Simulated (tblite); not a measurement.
**Geometry relaxation of C6H12OSSi**

- system: C6H12OSSi, SMILES C=C(CC)[SiH2]OC(C)=S
- method: GFN2-xTB geometry optimisation, gas phase (tblite 0.8.0)

It belongs to a series of runs on one base structure; here: H on C replaced by C2H5.

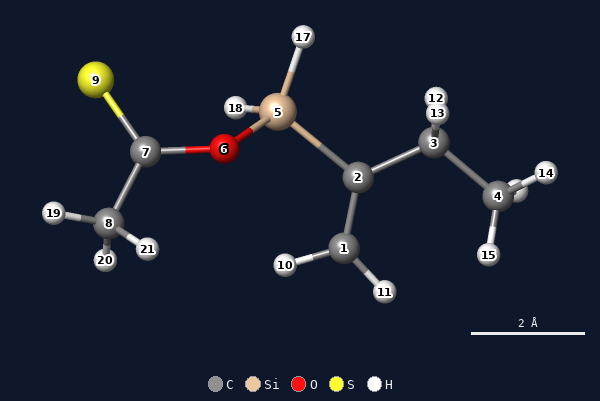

*The input geometry (ball-and-stick view, seen at a tilt; atoms are numbered from 1 in the order of the input).*

Bond lengths as drawn: C–C 1.30 to 1.51 Å, C–H 1.07 to 1.13 Å, C–O 1.40 Å, C–S 1.64 Å, C–Si 1.87 Å, H–Si 1.46 to 1.48 Å and O–Si 1.73 Å.

### Input
```
{"job": {"kind": "relax", "xc": "GFN2-xTB", "basis": "xTB"}, "charge": 0, "multiplicity": 1}
C     -0.843800     0.959600    -0.870300
C     -1.021900    -0.122600    -0.168500
C     -2.304400    -0.585300     0.417400
C     -3.480300     0.309600     0.121800
Si     0.452200    -1.214200     0.188500
O      1.659200    -0.212100     0.911300
C      3.004600    -0.284400     0.515600
C      3.719600     1.008600     0.298300
S      3.771200    -1.719000     0.313000
H      0.169100     1.163900    -1.221100
H     -1.598000     1.671900    -1.143400
H     -2.517500    -1.600400    -0.034700
H     -2.131800    -0.712300     1.524800
H     -4.166700     0.187000     1.014300
H     -3.258800     1.377900     0.005300
H     -4.036600    -0.130500    -0.726300
H      0.120900    -2.290000     1.114800
H      0.895000    -1.778300    -1.101300
H      4.781500     0.937500     0.574500
H      3.563100     1.301900    -0.765800
H      3.214500     1.748200     0.972400
```

The first line tells a small driver script what to run in tblite; the rest is the geometry in Å.

Launched with:
```bash
OMP_NUM_THREADS=1 python <driver script> task.json out
```

### Output
```
step      E/eV     max force
  0    -761.72067    2.536
  1    -761.99412    1.478
  2    -762.10793    1.026
  3    -762.17648    0.608
  4    -762.22459    0.499
  5    -762.24497    0.330
  6    -762.27058    0.258
  7    -762.28172    0.210
  8    -762.29381    0.232
  9    -762.30254    0.212
 10    -762.31093    0.206
 11    -762.31850    0.207
 12    -762.32706    0.198
 13    -762.33661    0.220
 14    -762.34708    0.225
 15    -762.35823    0.272
 16    -762.37060    0.258
 17    -762.38366    0.295
 18    -762.39604    0.244
 19    -762.40743    0.235
 20    -762.41905    0.223
 21    -762.43168    0.268
 22    -762.44369    0.251
 23    -762.45288    0.214
 24    -762.45998    0.170
 25    -762.46524    0.218
 26    -762.46956    0.427
 27    -762.47676    0.235
 28    -762.48444    0.129
 29    -762.48820    0.149
 30    -762.49224    0.170
 31    -762.49553    0.134
 32    -762.49824    0.073
 33    -762.49996    0.081
 34    -762.50119    0.086
 35    -762.50224    0.073
 36    -762.50339    0.076
 37    -762.50460    0.078
 38    -762.50571    0.076
 39    -762.50666    0.067
 40    -762.50759    0.071
 41    -762.50860    0.077
 42    -762.50967    0.074
 43    -762.51069    0.083
 44    -762.51157    0.080
 45    -762.51235    0.062
 46    -762.51302    0.054
 47    -762.51347    0.044
 48    -762.51383    0.041
 49    -762.51425    0.051
 50    -762.51484    0.068
 51    -762.51566    0.071
 52    -762.51661    0.068
 53    -762.51745    0.057
 54    -762.51803    0.056
 55    -762.51848    0.061
 56    -762.51900    0.052
 57    -762.51960    0.049
 58    -762.52024    0.049
 59    -762.52089    0.055
 60    -762.52161    0.063
 61    -762.52248    0.075
 62    -762.52355    0.078
 63    -762.52476    0.089
 64    -762.52578    0.063
 65    -762.52649    0.054
 66    -762.52704    0.056
 67    -762.52758    0.064
 68    -762.52814    0.059
 69    -762.52865    0.041
 70    -762.52907    0.042
 71    -762.52948    0.046
 72    -762.53001    0.072
 73    -762.53057    0.057
 74    -762.53100    0.049
 75    -762.53128    0.031
 76    -762.53150    0.034
 77    -762.53176    0.047
 78    -762.53211    0.063
 79    -762.53250    0.061
 80    -762.53285    0.041
 81    -762.53317    0.035
 82    -762.53348    0.036
 83    -762.53381    0.044
 84    -762.53412    0.039
 85    -762.53438    0.036
 86    -762.53462    0.039
 87    -762.53492    0.042
 88    -762.53530    0.044
 89    -762.53573    0.041
 90    -762.53613    0.040
 91    -762.53649    0.039
 92    -762.53685    0.041
 93    -762.53721    0.041
 94    -762.53753    0.039
 95    -762.53780    0.042
 96    -762.53809    0.037
 97    -762.53846    0.041
 98    -762.53885    0.043
 99    -762.53919    0.043
100    -762.53952    0.047
101    -762.53998    0.046
102    -762.54071    0.060
103    -762.54171    0.071
104    -762.54259    0.076
105    -762.54337    0.085
106    -762.54404    0.068
107    -762.54489    0.066
108    -762.54555    0.060
109    -762.54615    0.037
110    -762.54645    0.050
111    -762.54663    0.033
112    -762.54676    0.029
113    -762.54697    0.033
114    -762.54738    0.041
115    -762.54799    0.061
116    -762.54875    0.067
117    -762.54956    0.065
118    -762.55034    0.074
119    -762.55121    0.064
120    -762.55208    0.062
121    -762.55295    0.052
122    -762.55362    0.056
123    -762.55417    0.078
124    -762.55482    0.056
125    -762.55564    0.047
126    -762.55627    0.056
127    -762.55655    0.044
128    -762.55688    0.037
129    -762.55721    0.036
130    -762.55748    0.032
131    -762.55773    0.038
132    -762.55790    0.033
133    -762.55814    0.029
134    -762.55844    0.035
135    -762.55876    0.032
136    -762.55902    0.033
137    -762.55922    0.024
138    -762.55937    0.032
139    -762.55947    0.017
140    -762.55955    0.014
141    -762.55960    0.013
142    -762.55963    0.011
143    -762.55967    0.012
144    -762.55969    0.012
145    -762.55972    0.012
146    -762.55975    0.010
147    -762.55977    0.011
148    -762.55979    0.010
149    -762.55980    0.008
```

### Trajectory as extended XYZ (Å, eV, eV/Å), 5 of the 150 frames kept, from step=0 to step=149
```
21
Properties=species:S:1:pos:R:3:forces:R:3 step=0 energy=-761.72067
C    -0.8438    0.9596   -0.8703    0.8410   1.1530  -0.9510
C    -1.0219   -0.1226   -0.1685    0.2180  -0.8700   0.9050
C    -2.3044   -0.5853    0.4174    0.3000  -0.9010   0.1700
C    -3.4803    0.3096    0.1218   -1.8040  -0.5630   1.1050
Si    0.4522   -1.2142    0.1885    1.0930   0.0640   0.4370
O     1.6592   -0.2121    0.9113    1.5860  -0.7720  -1.8220
C     3.0046   -0.2844    0.5156   -1.3800  -0.7860   0.6120
C     3.7196    1.0086    0.2983   -1.0160   0.5110   0.6140
S     3.7712   -1.7190    0.3130   -0.5940   0.6290   0.0900
H     0.1691    1.1639   -1.2211   -0.4080   0.2380  -0.0330
H    -1.5980    1.6719   -1.1434   -0.0840   0.0740  -0.1020
H    -2.5175   -1.6004   -0.0347    0.2590   0.7800   0.7460
H    -2.1318   -0.7123    1.5248   -0.2770   0.0200  -0.9970
H    -4.1667    0.1870    1.0143    0.4130   0.4580  -0.9740
H    -3.2588    1.3779    0.0053   -0.0820  -0.6260  -0.0270
H    -4.0366   -0.1305   -0.7263    0.3130   0.8070   0.1850
H     0.1209   -2.2900    1.1148    0.1340   0.0430   0.1210
H     0.8950   -1.7783   -1.1013    0.1450   0.1390   0.2530
H     4.7815    0.9375    0.5745   -0.4810  -0.0540  -0.4070
H     3.5631    1.3019   -0.7658    0.3280  -0.0650   0.7960
H     3.2145    1.7482    0.9724    0.4950  -0.2810  -0.7220
21
Properties=species:S:1:pos:R:3:forces:R:3 step=37 energy=-762.50460
C    -0.8936    0.9651   -0.9107   -0.0060  -0.0070  -0.0240
C    -1.0085   -0.1438   -0.1892    0.0700   0.0270  -0.0230
C    -2.2845   -0.5883    0.4661    0.0400  -0.0040  -0.0100
C    -3.4984    0.2746    0.1624   -0.0770   0.0120   0.0030
Si    0.4743   -1.2779    0.0595    0.0460   0.0010   0.0540
O     1.6684   -0.1252    0.0889    0.0490  -0.0250   0.0020
C     2.9501   -0.2749    0.3192   -0.0220  -0.0210  -0.0020
C     3.7240    1.0003    0.3865   -0.0010   0.0270  -0.0160
S     3.6359   -1.7350    0.5247   -0.0110  -0.0120  -0.0100
H     0.0495    1.2373   -1.3561   -0.0310   0.0170   0.0130
H    -1.7061    1.6493   -1.0894   -0.0220  -0.0070  -0.0130
H    -2.4763   -1.6224    0.1655   -0.0100   0.0140  -0.0080
H    -2.1202   -0.6037    1.5471    0.0240  -0.0250   0.0130
H    -4.3628   -0.0948    0.7080   -0.0350  -0.0200  -0.0080
H    -3.3219    1.3036    0.4643   -0.0150   0.0070   0.0240
H    -3.7259    0.2553   -0.9000   -0.0150   0.0080  -0.0280
H     0.4621   -1.9683    1.3481    0.0000   0.0120  -0.0190
H     0.7110   -2.2126   -1.0420   -0.0040   0.0480   0.0460
H     4.7527    0.8022    0.6686    0.0130   0.0050   0.0210
H     3.7040    1.4986   -0.5822   -0.0030  -0.0270  -0.0570
H     3.2573    1.6775    1.1014    0.0110  -0.0290   0.0410
21
Properties=species:S:1:pos:R:3:forces:R:3 step=74 energy=-762.53100
C    -0.9656    1.0280   -0.9215   -0.0150   0.0060   0.0030
C    -1.0280   -0.0686   -0.1774   -0.0100  -0.0180  -0.0040
C    -2.3021   -0.6186    0.3990   -0.0290   0.0120   0.0070
C    -3.5588    0.2063    0.1540   -0.0240   0.0180  -0.0240
Si    0.4781   -1.1333    0.1847    0.0450  -0.0020   0.0180
O     1.6974   -0.0045    0.1663    0.0050   0.0060  -0.0140
C     2.9731   -0.2631    0.3199    0.0040  -0.0060  -0.0080
C     3.8628    0.9358    0.3475   -0.0020  -0.0240   0.0020
S     3.5313   -1.7830    0.4736    0.0200   0.0110   0.0130
H    -0.0290    1.3746   -1.3249    0.0080   0.0130   0.0210
H    -1.8280    1.6285   -1.1583   -0.0100   0.0200  -0.0050
H    -2.4412   -1.6246   -0.0081    0.0070   0.0030  -0.0030
H    -2.1583   -0.7396    1.4758   -0.0070  -0.0080   0.0100
H    -4.4166   -0.2827    0.6123    0.0250   0.0190  -0.0040
H    -3.4594    1.2007    0.5856    0.0070  -0.0410  -0.0100
H    -3.7544    0.3055   -0.9114    0.0000  -0.0070   0.0060
H     0.4394   -1.7278    1.5201    0.0200   0.0020  -0.0190
H     0.7286   -2.1367   -0.8479   -0.0270  -0.0010   0.0130
H     4.8809    0.6444    0.5855    0.0080  -0.0100  -0.0020
H     3.8470    1.4321   -0.6235   -0.0250  -0.0110   0.0100
H     3.4940    1.6435    1.0893    0.0010   0.0190  -0.0090
21
Properties=species:S:1:pos:R:3:forces:R:3 step=112 energy=-762.54676
C    -0.9842    1.1963   -0.7004    0.0030   0.0010   0.0050
C    -1.0390    0.0080   -0.1129    0.0050  -0.0040   0.0190
C    -2.3177   -0.6716    0.2918    0.0030   0.0020   0.0020
C    -3.6045    0.1017    0.0353    0.0070   0.0020   0.0000
Si    0.4702   -1.0298    0.3082   -0.0110   0.0040   0.0260
O     1.7395    0.0151    0.0731   -0.0060   0.0050   0.0050
C     2.9954   -0.2830    0.3043   -0.0060   0.0090   0.0000
C     3.9478    0.8608    0.1965   -0.0060   0.0060  -0.0020
S     3.4671   -1.7862    0.7072   -0.0010   0.0050  -0.0010
H    -0.0406    1.6394   -0.9727   -0.0050  -0.0090   0.0150
H    -1.8607    1.7801   -0.9321    0.0080  -0.0140  -0.0130
H    -2.3598   -1.6333   -0.2272   -0.0080   0.0020  -0.0010
H    -2.2467   -0.9027    1.3578   -0.0010  -0.0030   0.0070
H    -4.4525   -0.4579    0.4235   -0.0040  -0.0090  -0.0180
H    -3.5787    1.0667    0.5350    0.0040   0.0120   0.0090
H    -3.7580    0.2601   -1.0289    0.0130   0.0110  -0.0160
H     0.4793   -1.4145    1.7187    0.0080  -0.0180   0.0110
H     0.6176   -2.1943   -0.5602    0.0030   0.0000  -0.0230
H     4.9693    0.5173    0.3277   -0.0090  -0.0060  -0.0100
H     3.8377    1.3495   -0.7710   -0.0010  -0.0050  -0.0040
H     3.7097    1.5955    0.9668    0.0050   0.0090  -0.0100
21
Properties=species:S:1:pos:R:3:forces:R:3 step=149 energy=-762.55980
C    -0.9513    1.2646   -0.4372    0.0000   0.0000   0.0000
C    -1.0369    0.0226    0.0220   -0.0020  -0.0010   0.0000
C    -2.3360   -0.7014    0.2385   -0.0010  -0.0030   0.0020
C    -3.5995    0.0743   -0.1106    0.0020   0.0000  -0.0020
Si    0.4597   -1.0220    0.4685    0.0030   0.0020   0.0000
O     1.7205    0.0183    0.1736   -0.0010  -0.0040   0.0010
C     2.9876   -0.2680    0.3447    0.0000  -0.0070  -0.0030
C     3.9367    0.8327    0.0046   -0.0040  -0.0020  -0.0020
S     3.4799   -1.7171    0.8951    0.0000   0.0030  -0.0050
H     0.0055    1.7394   -0.5745   -0.0010   0.0050  -0.0010
H    -1.8124    1.8597   -0.6939    0.0020   0.0030  -0.0010
H    -2.3045   -1.6244   -0.3470    0.0010  -0.0040  -0.0020
H    -2.3766   -1.0058    1.2879   -0.0010  -0.0020   0.0020
H    -4.4753   -0.5412    0.0825    0.0020   0.0020   0.0000
H    -3.6769    0.9762    0.4919    0.0020   0.0000   0.0010
H    -3.6030    0.3519   -1.1619    0.0020   0.0010  -0.0010
H     0.4795   -1.3970    1.8808    0.0010  -0.0010   0.0020
H     0.6087   -2.1909   -0.3968   -0.0020   0.0030   0.0050
H     4.9598    0.4701    0.0287   -0.0050   0.0010   0.0030
H     3.7014    1.2315   -0.9815    0.0050   0.0010  -0.0020
H     3.8244    1.6434    0.7253   -0.0050   0.0030   0.0020
```

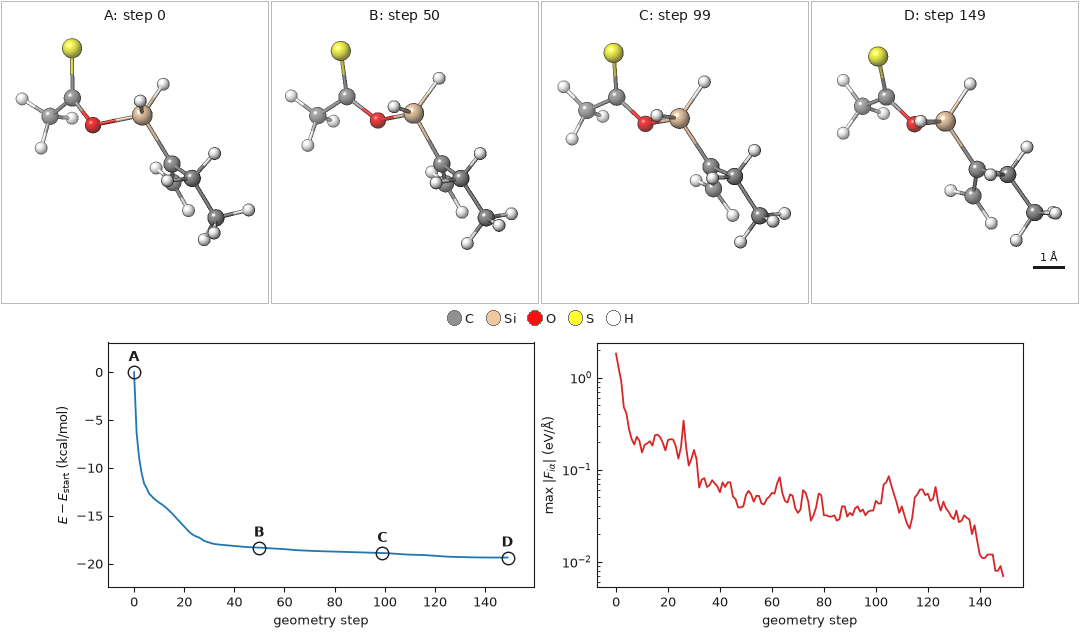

*Frames of the relaxation (ball-and-stick view, seen at a tilt) above the curves, on which the letters mark them (steps are counted from 0).*

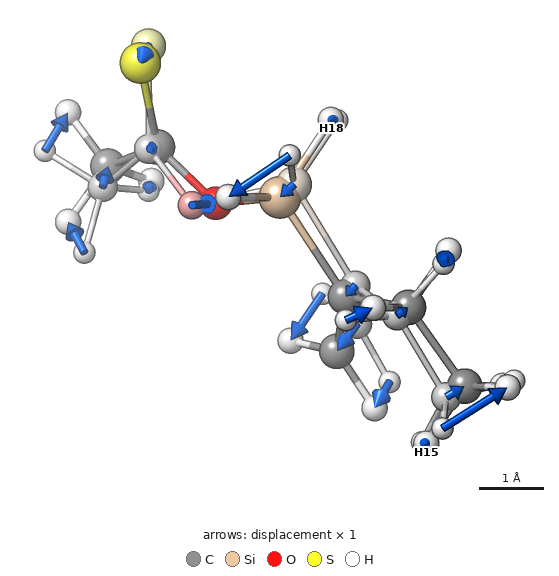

*Start (faint) and end (solid) with the displacements as blue arrows, at true length (ball-and-stick view, seen at a tilt). The two geometries are laid on each other by the best rigid fit.*

Over 149 geometry steps the energy falls by 19.4 kcal/mol. Largest force component: 1.8 eV/Å at the start, 0.007 eV/Å at the end. The largest move after the best rigid fit is that of H14, 1.22 Å. Largest moves by element: H 1.22 Å, O 0.78 Å, S 0.59 Å, C 0.58 Å, Si 0.31 Å. Among the contacts that change: O6–C7 1.404 → 1.310 Å, Si5–O6 1.727 → 1.661 Å, C3–H12 1.131 → 1.093 Å, C8–H21 1.121 → 1.091 Å. Among the angles that change: C2–Si5–H18 107.0° → 112.6°, C3–C4–H15 116.2° → 110.8°, H15–C4–H16 114.1° → 108.9°. (Atoms are counted from 1 in the order of the input.)

### Summary

| quantity | value |
| --- | --- |
| outcome | converged |
| total energy | −762.5598 eV |
| hardware | 1 CPU thread, shared host |
| wall time | 2.5 s |
| peak memory | 0.18 GiB |

Hardware used: one thread of Arm Neoverse N1. The machine was shared with other jobs.
